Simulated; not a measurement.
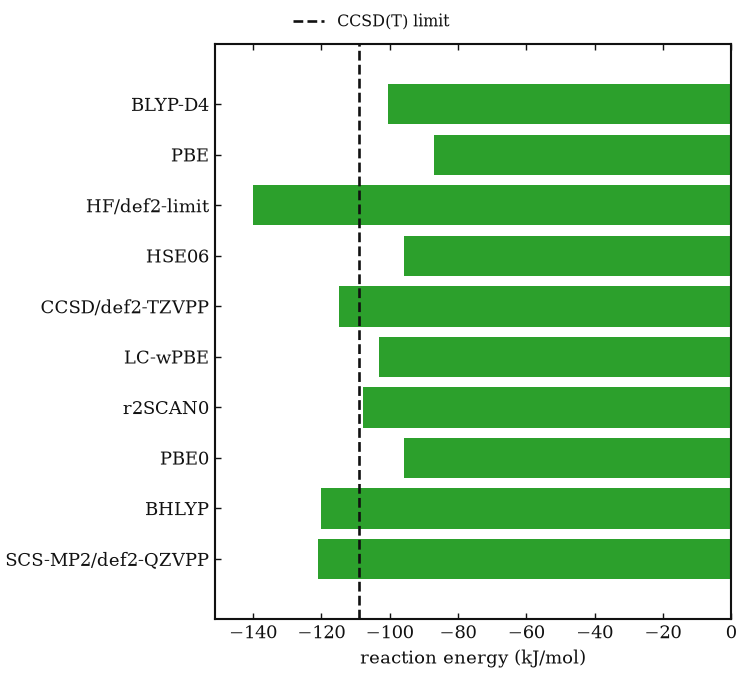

Electronic reaction energy of GeSiH₆O ([OH][GeH2][SiH3]) + MgH₂O ([OH][MgH]) → MgSiH₄O ([MgH][O][SiH3]) + GeH₄O ([OH][GeH3]) (SMILES in brackets) at several levels (functionals in def2-TZVPP unless a basis is named), isolated molecules at PBE0-D4 triple-zeta geometries, minima by their frequencies, no zero-point or thermal terms. The line is frozen-core CCSD(T) at the basis limit (MP2 extrapolated from triple and quadruple zeta, plus CCSD(T) less MP2 in a smaller set). No dispersion term is added to PBE, HSE06, LC-wPBE, r2SCAN0, PBE0 and BHLYP. The distance of CCSD/def2-TZVPP and SCS-MP2/def2-QZVPP to the limit includes basis error.

What do zero-point energy and temperature add?

Zero-point change −0.1 kJ/mol; at 298.15 K and 1 bar the CCSD(T) limit plus thermal terms gives an enthalpy of reaction of −112.8 and a free energy of −108.6 kJ/mol (harmonic PBE0-D4 modes, ideal gas).

Which level comes closest to the line (CCSD(T) limit), and which misses most?

Closest r2SCAN0 (−107.8 kJ/mol), against −109.1 kJ/mol; farthest HF/def2-limit (−139.9 kJ/mol).

Note: no scalar relativity up to krypton; outer-core shells are correlated without core-valence functions, which makes the correlated values less sure.
